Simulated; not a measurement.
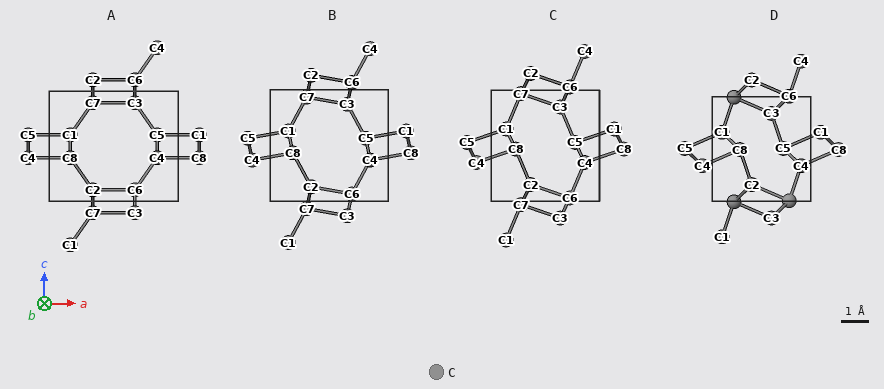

4 geometries from one relaxation of crystalline C (a generated structure, set up in Pnma) (coarse preliminary run), in shuffled order. The picture is a ball-and-stick view of the cell of the calculation, seen along the b axis.

All numbers below come from DFT PBE, scalar-relativistic, plane waves, PAW. Set-up: plane-wave cutoff 420 eV; k-point mesh 4 × 8 × 4; occupations gaussian; smearing width 0.1 eV; no spin polarisation; cell and atoms relaxed; force threshold 0.04 eV/Å; at most 70 steps.

> Put them in the order of the run, from the start to the converged end.

D, C, B, A. They are steps 0, 2, 4, 13, at +1878 meV per atom, +516 meV per atom, +158 meV per atom relative to the last. The largest moves relative to the cell, 0.71 Å, are those of C5, C6, C7 and C8. C8 goes along [−1 0 −1]. The volume changes by +42.6 %, with a 3.773 → 4.934 Å (+30.8 %), b 2.459 → 2.548 Å (+3.6 %), c 3.999 → 4.208 Å (+5.2 %). Near-neighbour distances that change, for instance: C5–C8 2.066 → 3.667 Å, C1–C3 2.019 → 2.756 Å, C1–C4 1.928 → 2.231 Å, C1–C7 1.414 → 1.498 Å. Among the angles between lasting bonds that change: C2–C6–C4 85.3° → 124.9°, C2–C6–C3 76.5° → 90.0°, C6–C2–C7 103.5° → 90.0°. The space group (tolerance 0.01 Å) goes from Pnma (No. 62) to Imma (No. 74). Over 11 accepted moves (13 points after the start) the energy falls by 1878 meV per atom. The largest force component goes from 7.8 to 0.013 eV/Å. The pressure goes from 129.95 to −0.05 GPa. The SCF was repeated twice at an unchanged geometry on a basis and grid sized afresh for the cell, which shifted the energy by 60.0 meV per atom at most.

The PBE cell relaxation behind this (8 atoms in its input) needed 33 s on one thread of Arm Neoverse V2, with a peak memory of 0.32 GiB. Launch command: `dft run input.yaml --threads 1 --pin off --max-ram 2560MiB --backend cpu --events-out ev --progress --plain --runs-dir out`. The host was shared, so the time is rough. The program was a development build.
